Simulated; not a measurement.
# Nudged elastic band of C2H7NOSn (part 2 of 2)

C2H7NOSn; RKS PBE0-D4/def2-SVP. It belongs to a series of runs on one base structure; here: band between the two ends.

Geometry of the input (Å):
```
C  -1.0607  1.6458  1.3840
N  -1.3254  0.4955  0.9312
Sn 0.2670  -0.7090  0.3600
C  -0.0299  -1.2548  -1.6875
O  1.9150  0.3936  0.6074
H  -1.8869  2.3178  1.6941
H  -0.0411  2.0700  1.5100
H  0.4548  -1.9920  1.4714
H  -1.0104  -1.7417  -1.7877
H  -0.0151  -0.3555  -2.3190
H  0.7555  -1.9470  -2.0202
H  2.0544  1.0219  -0.1095
```

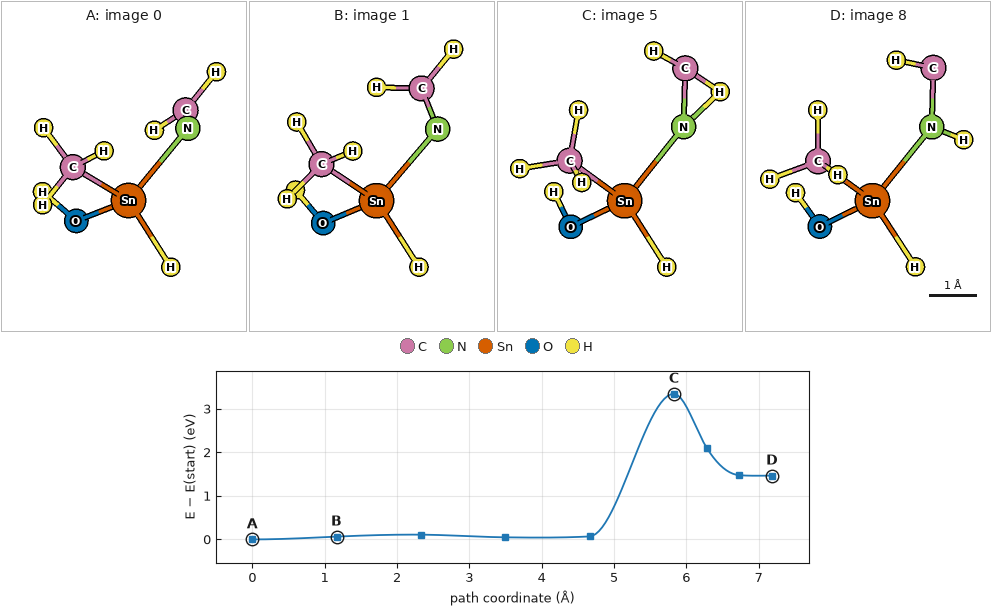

Figure 1. Images of the last band (counted from 0; ball-and-stick, seen at a tilt) above the energy along the path; the line is a cubic interpolation that uses the forces. The highest image is number 5, 3.345 eV above the start and 1.880 eV above the end (the climbing image); the end lies 1.465 eV above the start. The path is 7.19 Å long. The band converged in 32 iterations.

```
Total energy: -11541.80876390 eV, -424.1536487543 hartree
Atom 0 at    -1.409051     1.777359     0.688166 Å, force     0.001383    -0.003548    -0.000186 eV/Å
Atom 1 at    -0.636217     0.946522     1.342683 Å, force    -0.001912     0.002722     0.000356 eV/Å
Atom 2 at     0.419141    -0.748963     0.585859 Å, force     0.001002    -0.001047    -0.001169 eV/Å
Atom 3 at    -0.103824    -0.866478    -1.494459 Å, force    -0.000010     0.000292     0.000391 eV/Å
Atom 4 at     2.360631    -0.390073     0.818758 Å, force     0.000185    -0.000062     0.000888 eV/Å
Atom 5 at    -1.149135     1.844149     1.942569 Å, force     0.000708     0.000368     0.000227 eV/Å
Atom 6 at    -1.606229     1.655958    -0.412855 Å, force    -0.000312     0.001191     0.000085 eV/Å
Atom 7 at     0.164693    -2.131492     1.558660 Å, force    -0.000402     0.000127     0.000158 eV/Å
Atom 8 at    -0.687240    -1.776349    -1.689791 Å, force     0.000301    -0.000423    -0.000631 eV/Å
Atom 9 at    -0.702190     0.012953    -1.777407 Å, force    -0.000775    -0.000168    -0.000547 eV/Å
Atom 10 at     0.818497    -0.884348    -2.090926 Å, force    -0.000328     0.000481     0.000840 eV/Å
Atom 11 at     2.608025     0.505461     0.562845 Å, force     0.000159     0.000066    -0.000412 eV/Å
Dipole moment:    -0.100376    -0.135389    -0.367664 e Å
this run last wrote the band of iteration 32 to [file]
```

**The last band as extended XYZ (Å, eV, eV/Å)**
```
12
Properties=species:S:1:pos:R:3:forces:R:3 image=0 energy=-11545.15406
C    -1.0607    1.6458    1.3840   -0.0189   0.0184   0.0086
N    -1.3254    0.4955    0.9312    0.0131  -0.0074   0.0000
Sn    0.2670   -0.7090    0.3600    0.0008  -0.0086  -0.0037
C    -0.0299   -1.2548   -1.6875    0.0030   0.0030  -0.0002
O     1.9150    0.3936    0.6074    0.0011   0.0049  -0.0054
H    -1.8869    2.3178    1.6941   -0.0051  -0.0004   0.0009
H    -0.0411    2.0700    1.5100    0.0098  -0.0099  -0.0045
H     0.4548   -1.9920    1.4714   -0.0078   0.0005   0.0015
H    -1.0104   -1.7417   -1.7877    0.0022  -0.0001  -0.0006
H    -0.0151   -0.3555   -2.3190   -0.0033   0.0008   0.0016
H     0.7555   -1.9470   -2.0202   -0.0004  -0.0024   0.0019
H     2.0544    1.0219   -0.1095    0.0055   0.0010  -0.0001
12
Properties=species:S:1:pos:R:3:forces:R:3 image=1 energy=-11545.08992
C    -1.1035    1.6101    1.1738    0.0060   0.0412   0.0041
N    -1.1639    0.3517    1.2303   -0.0289  -0.0155  -0.0207
Sn    0.3790   -0.8093    0.4673   -0.0023  -0.0052   0.0053
C    -0.1007   -1.1124   -1.5973    0.0000  -0.0084  -0.0059
O     2.1102    0.1564    0.6802   -0.0037   0.0142   0.0036
H    -1.9482    2.2266    1.5443   -0.0137  -0.0135   0.0053
H    -0.2547    2.2101    0.7741    0.0428   0.0052   0.0470
H     0.5687   -2.1830    1.4576   -0.0015   0.0040   0.0019
H    -1.0744   -1.6171   -1.6690    0.0011  -0.0086  -0.0086
H    -0.1723   -0.1343   -2.0941    0.0017  -0.0103  -0.0057
H     0.6648   -1.7209   -2.0972    0.0063  -0.0098   0.0024
H     2.1721    0.9668    0.1641   -0.0079   0.0066  -0.0287
12
Properties=species:S:1:pos:R:3:forces:R:3 image=2 energy=-11545.04472
C    -1.1401    1.5694    1.0265    0.0322   0.0085   0.0362
N    -0.8576    0.4402    1.5144   -0.0055  -0.0187  -0.0105
Sn    0.4541   -0.8266    0.5059    0.0005   0.0063  -0.0022
C    -0.1495   -1.0053   -1.5442    0.0020  -0.0025   0.0019
O     2.2772   -0.0295    0.5941    0.0105   0.0012  -0.0067
H    -1.8469    2.2388    1.5593   -0.0071   0.0071  -0.0180
H    -0.7394    2.0031    0.0806   -0.0216  -0.0021  -0.0163
H     0.5742   -2.2747    1.3996   -0.0017  -0.0006  -0.0008
H    -1.1077   -1.5397   -1.6078   -0.0037  -0.0001  -0.0055
H    -0.2647   -0.0052   -1.9857   -0.0040   0.0012   0.0058
H     0.6147   -1.5595   -2.1068   -0.0021   0.0000   0.0035
H     2.2627    0.9338    0.5982    0.0006  -0.0003   0.0126
12
Properties=species:S:1:pos:R:3:forces:R:3 image=3 energy=-11545.10583
C    -1.2357    1.5416    0.9794    0.0074  -0.0006  -0.0321
N    -0.5350    0.6792    1.5785   -0.0033   0.0120   0.0229
Sn    0.5039   -0.7446    0.4748    0.0095  -0.0033  -0.0011
C    -0.1526   -0.9441   -1.5513   -0.0017   0.0014  -0.0001
O     2.3436    0.0018    0.3353   -0.0071   0.0081  -0.0076
H    -1.7652    2.3257    1.5588   -0.0075  -0.0016   0.0070
H    -1.3880    1.6145   -0.1215   -0.0253  -0.0030  -0.0069
H     0.5281   -2.1755    1.4187    0.0044   0.0069  -0.0034
H    -1.1334   -1.4363   -1.6030   -0.0028   0.0004  -0.0002
H    -0.2134    0.0490   -2.0176   -0.0045   0.0003  -0.0005
H     0.5854   -1.5470   -2.0992   -0.0022   0.0034   0.0010
H     2.5393    0.5804    1.0812    0.0331  -0.0241   0.0209
12
Properties=species:S:1:pos:R:3:forces:R:3 image=4 energy=-11545.08577
C    -1.2113    1.5996    0.9585    0.0222  -0.0249   0.0198
N    -0.3851    0.8282    1.5179    0.0349  -0.0137   0.0328
Sn    0.4612   -0.7778    0.5114    0.0189  -0.0043  -0.0312
C    -0.1315   -0.8991   -1.5461   -0.0044   0.0001   0.0123
O     2.4100   -0.3776    0.5193   -0.0206   0.0189  -0.0337
H    -1.6307    2.4476    1.5346   -0.0611   0.0810  -0.0407
H    -1.5855    1.5266   -0.0895    0.0061  -0.0141   0.0251
H     0.2239   -2.1697    1.4772    0.0090  -0.0051  -0.0083
H    -0.7619   -1.7796   -1.7280   -0.0067  -0.0059  -0.0100
H    -0.6809    0.0080   -1.8367   -0.0019  -0.0053  -0.0050
H     0.7860   -0.9685   -2.1465   -0.0040  -0.0077  -0.0151
H     2.5829    0.5068    0.8619    0.0077  -0.0189   0.0540
12
Properties=species:S:1:pos:R:3:forces:R:3 image=5 energy=-11541.80873
C    -1.4091    1.7774    0.6882    0.0014  -0.0035  -0.0002
N    -0.6362    0.9465    1.3427   -0.0019   0.0027   0.0004
Sn    0.4191   -0.7490    0.5859    0.0010  -0.0010  -0.0012
C    -0.1038   -0.8665   -1.4945    0.0000   0.0003   0.0004
O     2.3606   -0.3901    0.8188    0.0002  -0.0001   0.0009
H    -1.1491    1.8441    1.9426    0.0007   0.0004   0.0002
H    -1.6062    1.6560   -0.4129   -0.0003   0.0012   0.0001
H     0.1647   -2.1315    1.5587   -0.0004   0.0001   0.0002
H    -0.6872   -1.7763   -1.6898    0.0003  -0.0004  -0.0006
H    -0.7022    0.0130   -1.7774   -0.0008  -0.0002  -0.0005
H     0.8185   -0.8843   -2.0909   -0.0003   0.0005   0.0008
H     2.6080    0.5055    0.5628    0.0002   0.0001  -0.0004
12
Properties=species:S:1:pos:R:3:forces:R:3 image=6 energy=-11543.04702
C    -1.5130    1.8350    0.5669   -0.5891   0.4813  -0.8138
N    -0.7443    1.0725    1.2905   -0.7061   0.8085  -0.3440
Sn    0.4094   -0.6969    0.6126   -0.1645   0.2830   0.1693
C    -0.1112   -0.8679   -1.4733   -0.0242   0.0666   0.0949
O     2.3588   -0.3448    0.8055   -0.0961   0.0642   0.0514
H    -0.9392    1.6264    2.1294    1.4072  -1.4166   1.2366
H    -1.6003    1.5621   -0.4983    0.2061  -0.4653  -0.5957
H     0.1998   -2.1045    1.5743   -0.0503   0.0940   0.0216
H    -0.6792   -1.7916   -1.6570    0.0143   0.0307   0.0911
H    -0.7229   -0.0047   -1.7713   -0.0215   0.0220  -0.0072
H     0.8093   -0.8852   -2.0757    0.0015   0.0207   0.1148
H     2.6100    0.5441    0.5306    0.0225   0.0110  -0.0191
12
Properties=species:S:1:pos:R:3:forces:R:3 image=7 energy=-11543.67886
C    -1.5550    1.8589    0.5281   -0.0331   0.0404  -0.0212
N    -0.7608    1.0930    1.2241    0.0112  -0.0299  -0.0327
Sn    0.3740   -0.6254    0.5999   -0.0299   0.0359  -0.0062
C    -0.1328   -0.8751   -1.4621   -0.0006   0.0049  -0.0004
O     2.3079   -0.2305    0.8434   -0.0321   0.0342   0.0378
H    -0.6778    1.3690    2.2039    0.1059  -0.1186   0.0400
H    -1.5827    1.4806   -0.5261    0.0228  -0.0318  -0.0173
H     0.1646   -1.9715    1.6390   -0.0380   0.0534   0.0200
H    -0.6866   -1.8132   -1.6024    0.0016   0.0015   0.0087
H    -0.7562   -0.0324   -1.7931   -0.0012  -0.0006  -0.0139
H     0.7910   -0.9036   -2.0557    0.0042   0.0003   0.0086
H     2.5914    0.5949    0.4352   -0.0108   0.0104  -0.0233
12
Properties=species:S:1:pos:R:3:forces:R:3 image=8 energy=-11543.68874
C    -1.5677    1.8393    0.5699    0.0010  -0.0016   0.0035
N    -0.7709    1.0522    1.2429   -0.0060   0.0045  -0.0006
Sn    0.3948   -0.6082    0.5869   -0.0038   0.0035  -0.0005
C    -0.1352   -0.9101   -1.4607   -0.0002  -0.0056  -0.0099
O     2.3033   -0.0955    0.8011    0.0002   0.0046  -0.0032
H    -0.6854    1.2720    2.2377    0.0000  -0.0010  -0.0113
H    -1.5693    1.4928   -0.4977    0.0061  -0.0020   0.0095
H     0.2383   -1.9158    1.6792    0.0014   0.0005   0.0006
H    -0.8605   -1.7313   -1.5447    0.0109   0.0099   0.0004
H    -0.5809    0.0086   -1.8688    0.0053  -0.0097   0.0049
H     0.7718   -1.1626   -2.0273   -0.0128   0.0035   0.0033
H     2.5389    0.7034    0.3156   -0.0022  -0.0066   0.0032
```

**Summary**

| quantity | value |
| --- | --- |
| outcome | converged |
| highest image above the start | 3.345 eV |
| highest image above the end | 1.880 eV |
| hardware | 2 threads of AMD EPYC (Zen 3), 16 GiB of memory available, shared host |
| wall time | 11 min (CPU time 20 min) |
| peak memory | 0.32 GiB |

**Notes**

Whether the highest image is a saddle point, and of what order, was not checked.
